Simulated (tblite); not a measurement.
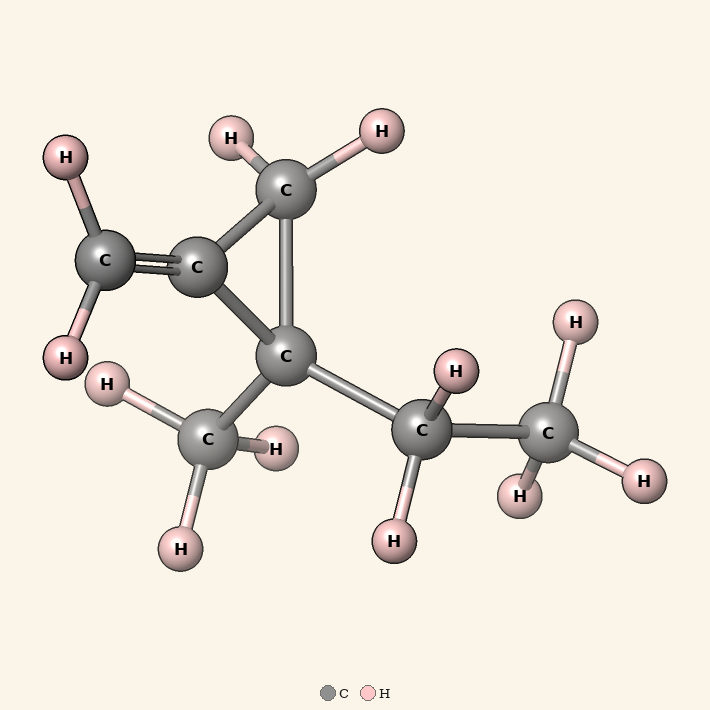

Orthographic view. Depth is shown by fading: the farther an atom, the more it takes the colour of the background. Computed geometry: GFN2-xTB optimisation. A GFN2-xTB frequency run at this geometry shows a minimum.

**Write the InChI string.**

InChI=1S/C7H12/c1-4-7(3)5-6(7)2/h2,4-5H2,1,3H3/t7-/m1/s1
